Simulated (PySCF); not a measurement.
**CN (SMILES [C]#N) at UB2PLYP/STO-3G**

Aim: the vertical doublet–quartet gap of CN at UB2PLYP/STO-3G, from 2 runs. Input form: a Python script.

The results are computed with PySCF 2.14.0.

## Step 1: Starting point

The species is CN (2 atoms), typed as a doublet with charge 0. SMILES: `[C]#N`. The shape is that of a PBE0-D4/def2-TZVP optimisation.

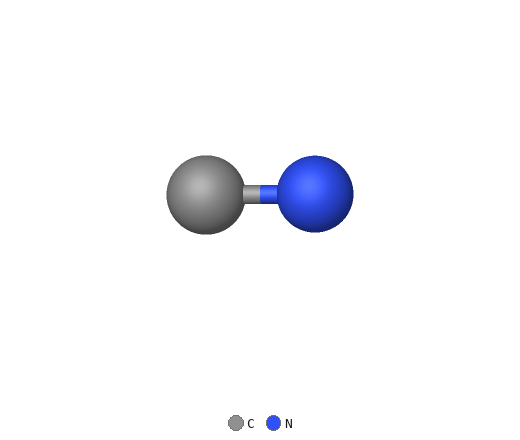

Viewed from a chosen angle; carbon grey, nitrogen blue.

## Step 2: The energy at UB2PLYP/STO-3G

File input.py:

```python
# [C]#N
from pyscf import gto, dft, mp

system = gto.Mole()
system.atom = '''
C    0.495600  -0.160400   0.255200
N   -0.495600   0.160400  -0.255200
'''
system.basis = 'sto-3g'
system.verbose = 3
system.spin = 1
system.max_memory = 1860
system.build()

myscf = dft.UKS(system, xc='0.53*HF + 0.47*B88, 0.73*LYP')
myscf.grids.level = 5
myscf.conv_tol = 1e-10
myscf.kernel()
if not myscf.converged:
    myscf = myscf.newton().run(myscf.mo_coeff, myscf.mo_occ)

pt = mp.MP2(myscf, frozen=2).run()
etot = myscf.e_tot + 0.27 * pt.e_corr
print('PT2 part  %.8f' % (0.27 * pt.e_corr))
print(f'total energy: {etot:.8f} hartree')
```

Launch:

```console
$ OMP_NUM_THREADS=1 python input.py
```

Output:

```text
converged SCF energy = -91.3338722756782  <S^2> = 0.78925065  2S+1 = 2.0388729
E(UMP2) = -91.5478269550977  E_corr = -0.21395467941945
E(SCS-UMP2) = -91.5417431281554  E_corr = -0.207870852477182
PT2 part  -0.05776776
total energy: -91.39164004 hartree
```

Run time: 2.2 s. Hardware: 1 thread of Arm Neoverse V1, shared host; peak memory 0.15 GiB.

## Step 3: The quartet at the same level

File input.py:

```python
from pyscf import gto, dft, mp

mol = gto.M(
    atom='''
C        0.495600      -0.160400       0.255200
N       -0.495600       0.160400      -0.255200
''',
    spin=3,
    max_memory=1860,
    verbose=3,
    basis='sto-3g',
)

mf = dft.UKS(mol)
mf.xc = '0.53*HF + 0.47*B88, 0.73*LYP'
mf.conv_tol = 1e-10
mf.grids.level = 5
mf.kernel()
if not mf.converged:
    mf = mf.newton().run(mf.mo_coeff, mf.mo_occ)

pt = mp.MP2(mf, frozen=2).run()
e_tot = mf.e_tot + 0.27 * pt.e_corr
print('PT2 part  %.8f' % (0.27 * pt.e_corr))
print('E = %.10f Eh' % e_tot)
```

Launch:

```console
$ OMP_NUM_THREADS=1 python input.py
```

Output:

```text
WARN: HOMO 0.148043964697389 >= LUMO -0.321543516071385

converged SCF energy = -91.0913824357797  <S^2> = 3.7600511  2S+1 = 4.0050224
E(UMP2) = -91.1764855400556  E_corr = -0.0851031042758884
E(SCS-UMP2) = -91.1796927865622  E_corr = -0.0883103507824944
PT2 part  -0.02297784
E = -91.1143602739 Eh
```

It took 2.1 s on 1 thread of Arm Neoverse V1, shared host; peak memory 0.15 GiB.

## Step 4: Summary of results

Level: UB2PLYP/STO-3G, 2 core orbitals frozen.

| quantity | value |
| --- | --- |
| doublet: total energy | -91.39164 Eh |
| doublet: dipole moment | 1.46 D |
| doublet: HOMO energy (SCF part's orbitals) (highest over α and β) | -10.23 eV |
| doublet: LUMO energy (SCF part's orbitals) (lowest over α and β) | -1.54 eV |
| doublet: ⟨S²⟩ | 0.789 |
| quartet: total energy | -91.11436 Eh |
| quartet: dipole moment | 1.38 D |
| quartet: HOMO energy (SCF part's orbitals) (highest over α and β) | -3.30 eV |
| quartet: LUMO energy (SCF part's orbitals) (lowest over α and β) | -1.22 eV |
| quartet: ⟨S²⟩ | 3.760 |
| vertical energy of the quartet above the doublet | 7.545 eV |

**Reading.** At this shape the quartet lies 7.55 eV (174 kcal/mol) above the doublet.
